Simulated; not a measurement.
# Tl2PtC2 (built on the sites of a database entry of Na2PdC2): cost and accuracy of phonon frequencies, part 2 of 3

Wanted: the same phonon run on Tl2PtC2 (built on the sites of a database entry of Na2PdC2) at several levels of theory.

DFT PBEsol, scalar-relativistic, plane waves, PAW (the session's first sound run).

So far. Step 4 (Relaxing to small forces for the phonons): The largest force component left is 0.47 meV/Å and the pressure is 0.000 GPa, within the tolerances set. The cell now holds 21.75 Å³/atom.

The structure was built from a prototype and need not be the compound's stable phase.

### 5. Phonons at this level, cutoff 420 eV, task phonons by linear response

Phonons at the base level, against which the other rungs are read.

Contents of input.yaml:

```yaml
crystal:
  lattice:
    - [4.9100872428, -3.396e-06, 0.0]
    - [-2.4550406804, 4.2522619851, 0.0]
    - [0.0, 0.0, 5.2084405748]
  atoms:
    - { symbol: Tl, position: [0.3333333333, 0.6666666667, 0.7956906155] }
    - { symbol: Tl, position: [0.6666666667, 0.3333333333, 0.2043093845] }
    - { symbol: Pt, position: [0.0, 0.0, 0.0] }
    - { symbol: C, position: [0.0, 0.0, 0.6218750287] }
    - { symbol: C, position: [0.0, 0.0, 0.3781249713] }
kpoints:
  mp_grid: { grid: [9, 9, 8] }
hamiltonian:
  xc: pbesol
scf:
  occupations: { method: methfessel_paxton, width: 0.2 }
output:
  eigenvalues: true
phonons:
  method: dfpt
```

Started as:

```bash
dft run input.yaml --threads 8 --pin off --max-ram 14336MiB --backend cpu --events-out ev --progress --plain --runs-dir out
```

Numbers of over 12 decimals in the logs are rounded to 6 here.

What it wrote:

```text
[...]
Crystal: 5 atoms, lattice volume = 108.747 Å³
Basis set: ecut = 420 eV, 2123 PW (Γ), exchange–correlation on 72×72×72 points (8 copies of the dense FFT grid, shifted against one another)
Bands: 32, of which v1, the nominal top of the filled ones, is band 26 counted from 1 (25 counted from 0)
Symmetry: 12 space group operations
k-points: 185 of 648 (irreducible under 2 space group operations, time reversal used)
[...]
SCF iter   1: F=—  HF=-35466.009937 eV  |F-HF|=—  |Δ(HF+E_count)|=         —  Δρ=4.21e-3  dr2=1.75e-2  ethr=1.77e-3  ⟨swp⟩=5.5  Hψ=22692  notcnv=0
[...]
SCF iter  11: F=-35466.009308 eV  HF=-35466.009308 eV  |F-HF|=0.00e0  |Δ(HF+E_count)|=  8.00e-11  S|Δr|=    0.00e0  Δρ=6.79e-8  dr2=6.20e-12  ethr=1.00e-12  ⟨swp⟩=8.4  Hψ=32141  notcnv=0
SCF 1 converged in 11 iterations: F = -35466.009308 eV  dr2 = 6.20e-12
[...]
DFPT response loops at Γ: preconditioner auto → Kerker (q_TF=auto, 2.413 Å⁻¹) (partly filled bands, converged f_vac=0.071); β = 1.00, the filter's whole step (`scf.mixing.beta` (0.50) is not read by the response loops under this deck's `scf.mixing.preconditioner`; to damp them name `kerker` or `kerker_dos`, under which they read `scf.mixing.beta`, and type it under 1.00, their step now; both keys bind the ground state too); Broyden in place of MSR1
SCF converged after 11 iterations
[...]
Free energy (F): -35466.009308 eV
[...]
Internal energy: -35466.011440 eV  (E = F + TS)
E sigma→0 (E₀):  -35466.009841 eV
Entropy (-TS):   0.002131 eV (0.426 meV/atom)
Fermi energy:    8.889709 eV
[...]
--- Band table (eV; the first three rows and the last of 185) ---
  k-point 0: bands = [... 22 lower, 5.9273, 5.9273, 6.1936, 8.2384, 11.5739, 12.0428, 12.0428, 13.0177, ... 2 higher]
  k-point 1: bands = [... 22 lower, 6.1479, 6.2286, 6.2286, 8.4355, 11.4553, 11.9048, 11.9048, 12.8668, ... 2 higher]
  k-point 2: bands = [... 22 lower, 6.2334, 6.9720, 6.9720, 8.8682, 11.2182, 11.3577, 11.3577, 12.8179, ... 2 higher]
  k-point 184: bands = [... 22 lower, 6.3402, 6.9981, 7.8699, 8.0142, 9.2026, 9.9614, 12.1094, 12.1233, ... 2 higher]
--- Phonons (Γ-DFPT): 6 representative perturbations + reference, on 185 of 648 k-points (Σ response iterations 20) ---
  k mesh reduced under 2 symmetry operations, with k and −k counted as one. Each operation leaves every solved perturbation unchanged. A smaller set is not used because it would not reduce the number of displacements times k-points to solve
  ASR residual: 4.579e-5 → 0.000e0 eV/Å²; symmetrization residual: 2.519e-4 eV/Å²
  ASR residual per site (eV/Å²): 3.20e-5 3.20e-5 4.58e-5 2.72e-6 2.72e-6
  Γ frequencies (cm⁻¹): 0.00 0.00 0.00 11.46 43.54 65.94 65.94 85.81 85.81 246.27 246.27 386.40 386.40 575.89 1811.97
  non-analytic LO–TO correction: not included (Born effective charges unavailable; polar crystals: no LO–TO splitting at Γ)
```

The job ended after 52 s (8 threads of Arm Neoverse V2, shared host; peak memory 2.2 GiB).

This step gave:

* sum-rule residual before enforcement: 4.58e-5 eV/Å²
* point group: -3m
* highest optical mode at the zone centre (no LO-TO term): 1812 cm⁻¹
* lowest optical zone-centre mode: 11.46 cm⁻¹

Patterns of degenerate modes are one choice out of their space. Modes at Γ, with each element's share of the kinetic energy:

```tsv
mode	frequency (cm⁻¹)	symmetry	Tl %	Pt %	C %
1	0.0	acoustic	65	31	4
2	0.0	acoustic	65	31	4
3	0.0	acoustic	65	31	4
4	11.5	A2u	35	58	7
5	43.5	A1g	100	0	0
6	65.9	Eg	100	0	0
7	65.9	Eg	100	0	0
8	85.8	Eu	35	62	3
9	85.8	Eu	35	62	3
10	246.3	Eu	0	7	93
11	246.3	Eu	0	7	93
12	386.4	Eg	0	0	100
13	386.4	Eg	0	0	100
14	575.9	A2u	0	11	89
15	1812.0	A1g	0	0	100
```

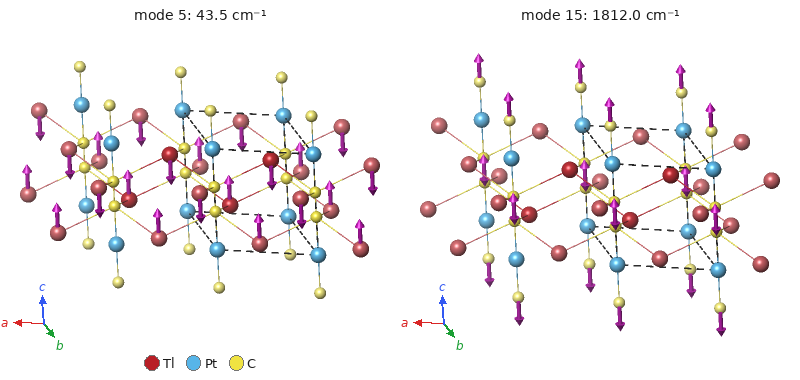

Displacement patterns of modes 5 and 15 at Γ; arrows are exaggerated. 2×1×1 cells are drawn. Some periodic images of atoms are drawn too.

Acoustic zeros apart, the lowest mode solved is real, 11.5 cm⁻¹.

### 6. Relaxation at the next level, cutoff 420 eV, level LDA, PAW

LDA is the simplest rung. It overbinds, so a smaller cell is to be expected. The cell is relaxed at this level first, starting from the base cell; the level goes from PBEsol, PAW to LDA, PAW.

This step: DFT LDA, scalar-relativistic, plane waves, PAW.

Edit input.yaml of step 5 so:

```diff
@@ -14,3 +14,3 @@
 hamiltonian:
-  xc: pbesol
+  xc: lda
 scf:
@@ -18,4 +18,9 @@
 output:
+  forces: true
+  stress: true
   eigenvalues: true
-phonons:
-  method: dfpt
+relax:
+  adjacent_minimum: "off"
+  f_tol: 0.001
+  max_steps: 60
+  cell: { stress_tol: 0.01 }
```

What it wrote:

```text
[...]
Crystal: 5 atoms, lattice volume = 108.747 Å³
Basis set: ecut = 420 eV, 2123 PW (Γ)
Bands: 32, of which v1, the nominal top of the filled ones, is band 26 counted from 1 (25 counted from 0)
Symmetry: 12 space group operations
[...]
k-points: 81 of 648
[...]
cell:  # Å, volume = 104.0252 Å³
    - [4.814244, -3.3296988028932858e-6, 1.1553172495179003e-17]
    - [-2.407119, 4.169259, -1.1553175570753525e-17]
    - [1.2255177023802938e-17, -7.075544822301345e-18, 5.182646]
  atoms:
    - { symbol: Tl, position: [0.333333, 0.666667, 0.795675] }
    - { symbol: Tl, position: [0.666667, 0.333333, 0.204325] }
    - { symbol: Pt, position: [0, 0, 0] }
    - { symbol: C, position: [0, 0, 0.621769] }
    - { symbol: C, position: [0, 0, 0.378231] }
[key lines of the parts left out:]
SCF converged after 6 iterations
Free energy (F): -35021.398011 eV
Fermi energy:    9.327454 eV
P = ⅓ Tr σ = -0.0035 GPa (-0.035 kbar)
```

Run time: 15 s. Hardware: 8 threads; peak memory 0.64 GiB; 1.8 min of CPU time.

Step by step:

```tsv
step	energy less that of the first step (eV)	largest force component (eV/Å)	pressure (GPa)	volume (Å³)
1	0.0000	0.2469	-2.41	108.75
2	-0.0350	0.1535	0.61	103.00
3	-0.0360	0.0420	-0.06	104.21
4	-0.0362	0.0160	0.00	104.12
5	-0.0362	0.0017	0.00	104.11
6	-0.0362	0.0006	0.00	104.11
7*	-0.0324	0.0026	-0.04	104.11
8	-0.0325	0.0008	0.00	104.03
9*	-0.0325	0.0008	0.00	104.03
```

Relaxation steps marked * repeat the geometry before them on a plane-wave basis chosen anew for their cell, so energy and pressure can jump there.

The run keeps the 12 symmetry operations that it works with, so distortions that break them were not tested.

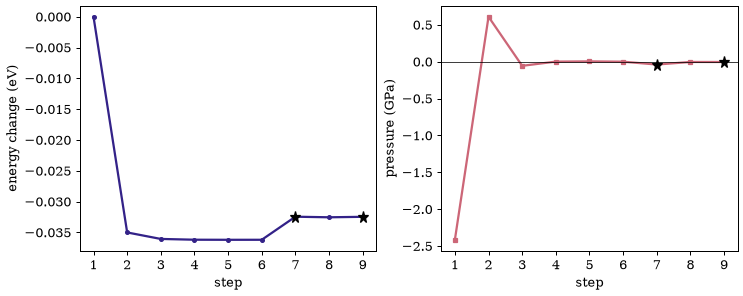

Energy and pressure along the relaxation. Stars mark steps on a basis chosen anew.

```tsv
conventional cell, symmetrised	before	after	change
a (Å)	4.910	4.814	-2.0 %
b (Å)	4.910	4.814	-2.0 %
c (Å)	5.208	5.183	-0.5 %
volume (Å³/atom)	21.75	20.81	-4.3 %
```

The relaxed structure:

```xyz
5
Lattice="4.8142 0.0000 0.0000 -2.4071 4.1693 0.0000 0.0000 0.0000 5.1826" Properties=species:S:1:pos:R:3 pbc="T T T"
Tl    0.0000    2.7795    4.1237
Tl    2.4071    1.3898    1.0589
Pt    0.0000    0.0000    0.0000
C     0.0000    0.0000    3.2224
C     0.0000    0.0000    1.9602
```

This step gave:

```yaml
pressure: -0.003494 GPa
volume_per_atom: 20.81 Å³
```

The volume is 20.81 Å³/atom, -4.3 % against the base level.

The cell shrank by 4.3 % in volume.

### 7. Phonons at this level, cutoff 420 eV, task phonons by linear response (run 2)

Phonons at this level's own cell.

Contents of input.yaml:

```yaml
crystal:
  lattice:
    - [4.8142442629, -3.3297e-06, 0.0]
    - [-2.4071192478, 4.1692594965, 0.0]
    - [0.0, 0.0, 5.1826458144]
  atoms:
    - { symbol: Tl, position: [0.3333333333, 0.6666666667, 0.7956752856] }
    - { symbol: Tl, position: [0.6666666667, 0.3333333333, 0.2043247144] }
    - { symbol: Pt, position: [0.0, 0.0, 0.0] }
    - { symbol: C, position: [0.0, 0.0, 0.6217691734] }
    - { symbol: C, position: [0.0, 0.0, 0.3782308266] }
kpoints:
  mp_grid: { grid: [9, 9, 8] }
hamiltonian:
  xc: lda
scf:
  occupations: { method: methfessel_paxton, width: 0.2 }
output:
  eigenvalues: true
phonons:
  method: dfpt
```

What it wrote:

```text
[...]
Crystal: 5 atoms, lattice volume = 104.025 Å³
Basis set: ecut = 420 eV, 2009 PW (Γ), exchange–correlation on 72×72×72 points (8 copies of the dense FFT grid, shifted against one another)
Bands: 32, of which v1, the nominal top of the filled ones, is band 26 counted from 1 (25 counted from 0)
Symmetry: 12 space group operations
k-points: 185 of 648 (irreducible under 2 space group operations, time reversal used)
[...]
k-point 1: bands = [... 22 lower, 6.5218, 6.5218, 6.6922, 8.8290, 11.9689, 12.3899, 12.3899, 13.3957, ... 2 higher]
  k-point 2: bands = [... 22 lower, 6.7386, 7.2718, 7.2718, 9.3366, 11.7199, 11.7849, 11.7849, 13.3728, ... 2 higher]
  k-point 184: bands = [... 22 lower, 6.6422, 7.3633, 8.1684, 8.3105, 9.5966, 10.3741, 12.5923, 12.5947, ... 2 higher]
[...]
ASR residual: 7.547e-5 → 0.000e0 eV/Å²; symmetrization residual: 2.616e-4 eV/Å²
  ASR residual per site (eV/Å²): 6.26e-5 6.26e-5 7.55e-5 2.02e-5 2.02e-5
[...]
[key lines of the parts left out:]
SCF converged after 11 iterations
Free energy (F): -35021.398013 eV
Fermi energy:    9.327455 eV
```

Elapsed: 51 s, on 8 threads; peak memory 2.1 GiB.

The highest optical mode at the zone centre (no LO-TO term) is 1838.1 cm⁻¹, +26.1 cm⁻¹ against the base run, at a volume -4.3 % from the base. Acoustic zeros apart, the lowest mode solved is real, 16.5 cm⁻¹.

### 8. Relaxation at the next level, cutoff 420 eV, level PBE, PAW

PBE is the common GGA; it tends to give cells a little large. The cell is relaxed at this level first, starting from the base cell; the level goes from PBEsol, PAW to PBE, PAW.

This step: DFT PBE, scalar-relativistic, plane waves, PAW.

Contents of input.yaml:

```yaml
crystal:
  lattice:
    - [4.9100872428, -3.396e-06, 0.0]
    - [-2.4550406804, 4.2522619851, 0.0]
    - [0.0, 0.0, 5.2084405748]
  atoms:
    - { symbol: Tl, position: [0.3333333333, 0.6666666667, 0.7956906155] }
    - { symbol: Tl, position: [0.6666666667, 0.3333333333, 0.2043093845] }
    - { symbol: Pt, position: [0.0, 0.0, 0.0] }
    - { symbol: C, position: [0.0, 0.0, 0.6218750287] }
    - { symbol: C, position: [0.0, 0.0, 0.3781249713] }
kpoints:
  mp_grid: { grid: [9, 9, 8] }
hamiltonian:
  xc: pbe
scf:
  occupations: { method: methfessel_paxton, width: 0.2 }
output:
  forces: true
  stress: true
  eigenvalues: true
relax:
  adjacent_minimum: "off"
  f_tol: 0.001
  max_steps: 60
  cell: { stress_tol: 0.01 }
```

What it wrote:

```text
[...]
Crystal: 5 atoms, lattice volume = 108.747 Å³
Basis set: ecut = 420 eV, 2123 PW (Γ), exchange–correlation on 72×72×72 points (8 copies of the dense FFT grid, shifted against one another)
Bands: 32, of which v1, the nominal top of the filled ones, is band 26 counted from 1 (25 counted from 0)
Symmetry: 12 space group operations
[...]
k-points: 81 of 648
[...]
cell:  # Å, volume = 117.8315 Å³
    - [5.098164, -3.526067280924241e-6, -2.0476052023342524e-17]
    - [-2.549079, 4.415141, 2.0476057474280284e-17]
    - [-2.1720236792047725e-17, 1.2540211265381093e-17, 5.234840]
  atoms:
    - { symbol: Tl, position: [0.333333, 0.666667, 0.788883] }
    - { symbol: Tl, position: [0.666667, 0.333333, 0.211117] }
    - { symbol: Pt, position: [0, 0, -3.2577436097655192e-19] }
    - { symbol: C, position: [0, 0, 0.621365] }
    - { symbol: C, position: [0, 0, 0.378635] }
[key lines of the parts left out:]
SCF converged after 6 iterations
Free energy (F): -35911.113941 eV
Fermi energy:    8.004425 eV
P = ⅓ Tr σ = 0.0011 GPa (0.011 kbar)
```

The job ended after 17 s (8 threads; peak memory 0.69 GiB).

Relaxation path:

```tsv
step	energy less that of the first step (eV)	largest force component (eV/Å)	pressure (GPa)	volume (Å³)
1	0.0000	0.3963	3.44	108.75
2	-0.0808	0.1049	-0.45	118.65
3	-0.0831	0.0546	-0.07	117.64
4	-0.0834	0.0188	0.01	117.46
5	-0.0833	0.0294	-0.02	117.50
6	-0.0834	0.0003	0.00	117.49
7*	-0.0925	0.0045	0.08	117.49
8	-0.0924	0.0004	0.01	117.80
9	-0.0924	0.0002	0.00	117.83
10*	-0.0926	0.0000	0.00	117.83
```

Relaxation steps marked * repeat the geometry before them on a plane-wave basis chosen anew for their cell, so energy and pressure can jump there.

Forces are held to the 12 operations that the run works with; a distortion that breaks them can't arise in this run.

```tsv
conventional cell, symmetrised	before	after	change
a (Å)	4.910	5.098	+3.8 %
b (Å)	4.910	5.098	+3.8 %
c (Å)	5.208	5.235	+0.5 %
volume (Å³/atom)	21.75	23.57	+8.4 %
```

The atoms that moved most (Å, as changes of fractional coordinates times the final cell):

```tsv
atom	dx	dy	dz	length
Tl2	0.000	0.000	0.036	0.036
Tl1	0.000	0.000	-0.036	0.036
```

The relaxed structure:

```xyz
5
Lattice="5.0982 0.0000 0.0000 -2.5491 4.4151 0.0000 0.0000 0.0000 5.2348" Properties=species:S:1:pos:R:3 pbc="T T T"
Tl    0.0000    2.9434    4.1297
Tl    2.5491    1.4717    1.1052
Pt    0.0000    0.0000    0.0000
C     0.0000    0.0000    3.2527
C     0.0000    0.0000    1.9821
```

The volume is 23.57 Å³/atom, +8.4 % against the base level.

### 9. Phonons at this level, cutoff 420 eV, task phonons by linear response (run 3)

Phonons at this level's own cell.

Contents of input.yaml:

```yaml
crystal:
  lattice:
    - [5.0981635826, -3.5261e-06, 0.0]
    - [-2.5490787376, 4.4151409382, 0.0]
    - [0.0, 0.0, 5.2348400896]
  atoms:
    - { symbol: Tl, position: [0.3333333333, 0.6666666667, 0.7888834394] }
    - { symbol: Tl, position: [0.6666666667, 0.3333333333, 0.2111165606] }
    - { symbol: Pt, position: [0.0, 0.0, 0.0] }
    - { symbol: C, position: [0.0, 0.0, 0.6213650627] }
    - { symbol: C, position: [0.0, 0.0, 0.3786349373] }
kpoints:
  mp_grid: { grid: [9, 9, 8] }
hamiltonian:
  xc: pbe
scf:
  occupations: { method: methfessel_paxton, width: 0.2 }
output:
  eigenvalues: true
phonons:
  method: dfpt
```

What it wrote:

```text
[...]
Crystal: 5 atoms, lattice volume = 117.832 Å³
Basis set: ecut = 420 eV, 2315 PW (Γ), exchange–correlation on 72×72×72 points (8 copies of the dense FFT grid, shifted against one another)
Bands: 32, of which v1, the nominal top of the filled ones, is band 26 counted from 1 (25 counted from 0)
Symmetry: 12 space group operations
k-points: 185 of 648 (irreducible under 2 space group operations, time reversal used)
[...]
k-point 1: bands = [... 22 lower, 5.3202, 5.5942, 5.5942, 7.4366, 10.4101, 10.8471, 10.8471, 11.8409, ... 2 higher]
  k-point 2: bands = [... 22 lower, 5.3790, 6.3176, 6.3176, 7.7506, 10.2050, 10.4561, 10.4561, 11.7111, ... 2 higher]
  k-point 184: bands = [... 22 lower, 5.7437, 6.1891, 7.2261, 7.3516, 8.3504, 8.9880, 11.1044, 11.1778, ... 2 higher]
[...]
ASR residual: 5.118e-5 → 0.000e0 eV/Å²; symmetrization residual: 2.317e-4 eV/Å²
  ASR residual per site (eV/Å²): 2.43e-5 2.43e-5 5.12e-5 4.55e-5 4.55e-5
[...]
[key lines of the parts left out:]
SCF converged after 11 iterations
Free energy (F): -35911.113941 eV
Fermi energy:    8.004425 eV
```

It took 54 s on 8 threads; peak memory 2.3 GiB.

The highest optical mode at the zone centre (no LO-TO term) is 1804.4 cm⁻¹, -7.6 cm⁻¹ against the base run, at a volume +8.4 % from the base. Acoustic zeros apart, the lowest mode solved is slightly imaginary, 9.5i cm⁻¹, too near zero to call.

### 10. Relaxation at the next level, cutoff 500 eV, level r2SCAN, PAW

The meta-GGA r2SCAN uses the kinetic energy density and often gives cells nearer experiment than a GGA. The cell is relaxed at this level first, starting from the base cell; the level goes from PBEsol, PAW to r2SCAN, PAW, with a cutoff of 500 eV.

This step: DFT r2SCAN, scalar-relativistic, plane waves, PAW.

Contents of input.yaml:

```yaml
crystal:
  lattice:
    - [4.9100872428, -3.396e-06, 0.0]
    - [-2.4550406804, 4.2522619851, 0.0]
    - [0.0, 0.0, 5.2084405748]
  atoms:
    - { symbol: Tl, position: [0.3333333333, 0.6666666667, 0.7956906155] }
    - { symbol: Tl, position: [0.6666666667, 0.3333333333, 0.2043093845] }
    - { symbol: Pt, position: [0.0, 0.0, 0.0] }
    - { symbol: C, position: [0.0, 0.0, 0.6218750287] }
    - { symbol: C, position: [0.0, 0.0, 0.3781249713] }
kpoints:
  mp_grid: { grid: [9, 9, 8] }
hamiltonian:
  xc: r2scan
scf:
  occupations: { method: methfessel_paxton, width: 0.2 }
output:
  forces: true
  stress: true
  eigenvalues: true
relax:
  adjacent_minimum: "off"
  f_tol: 0.001
  max_steps: 60
  cell: { stress_tol: 0.01 }
```

What it wrote:

```text
[...]
Crystal: 5 atoms, lattice volume = 108.747 Å³
Basis set: ecut = 500 eV, 2761 PW (Γ), exchange–correlation on 144×144×160 points (64 copies of the dense FFT grid, shifted against one another)
Bands: 32, of which v1, the nominal top of the filled ones, is band 26 counted from 1 (25 counted from 0)
Symmetry: 12 space group operations
[...]
k-points: 81 of 648
[...]
cell:  # Å, volume = 113.2876 Å³
    - [5.009017, -3.4644106996810503e-6, -9.989158937453598e-18]
    - [-2.504506, 4.337938, 9.989161596671473e-18]
    - [-1.0596129430983645e-17, 6.117691208067615e-18, 5.213705]
  atoms:
    - { symbol: Tl, position: [0.333333, 0.666667, 0.787158] }
    - { symbol: Tl, position: [0.666667, 0.333333, 0.212842] }
    - { symbol: Pt, position: [0, 0, 0] }
    - { symbol: C, position: [0, 0, 0.620967] }
    - { symbol: C, position: [0, 0, 0.379033] }
[key lines of the parts left out:]
SCF converged after 6 iterations
Free energy (F): -35955.298231 eV
Fermi energy:    8.485908 eV
P = ⅓ Tr σ = 0.0037 GPa (0.037 kbar)
```

Elapsed: 31 s, on 8 threads; peak memory 0.98 GiB; 3.9 min of CPU time.

Relaxation path:

```tsv
step	energy less that of the first step (eV)	largest force component (eV/Å)	pressure (GPa)	volume (Å³)
1	0.0000	0.8597	1.56	108.75
2	-0.0340	0.0199	-0.39	114.12
3	-0.0350	0.0104	-0.05	113.36
4	-0.0350	0.0052	0.00	113.28
5	-0.0350	0.0010	0.00	113.29
6*	-0.0356	0.0012	0.00	113.29
7	-0.0356	0.0001	0.00	113.29
8*	-0.0356	0.0001	0.00	113.29
```

Relaxation steps marked * repeat the geometry before them on a plane-wave basis chosen anew for their cell, so energy and pressure can jump there.

The run keeps the 12 symmetry operations that it works with, so distortions that break them were not tested.

```tsv
conventional cell, symmetrised	before	after	change
a (Å)	4.910	5.009	+2.0 %
b (Å)	4.910	5.009	+2.0 %
c (Å)	5.208	5.214	+0.1 %
volume (Å³/atom)	21.75	22.66	+4.2 %
```

The atoms that moved most (Å, as changes of fractional coordinates times the final cell):

```tsv
atom	dx	dy	dz	length
Tl2	0.000	0.000	0.044	0.044
Tl1	0.000	0.000	-0.044	0.044
```

Final coordinates:

```xyz
5
Lattice="5.0090 0.0000 0.0000 -2.5045 4.3379 0.0000 0.0000 0.0000 5.2137" Properties=species:S:1:pos:R:3 pbc="T T T"
Tl    0.0000    2.8920    4.1040
Tl    2.5045    1.4460    1.1097
Pt    0.0000    0.0000    0.0000
C     0.0000    0.0000    3.2375
C     0.0000    0.0000    1.9762
```

The volume is 22.66 Å³/atom, +4.2 % against the base level.

The cell grew by 4.2 % in volume. From the first step to the last the energy fell by 0.036 eV, across changes of basis, and the largest move was 0.044 Å (Tl2 and 1 other atom alike).

(Continued in part 3 of 3.)

[Logs are printed without paths, hosts, clocks, repeated set-up lines and the standing remarks that a program may print on its own settings, such as how far it seeks lower states.]

[Hosts, paths, dates, database ids (printed as entryN), source tags and the programs' standing remarks are cut or masked in the printed files.]
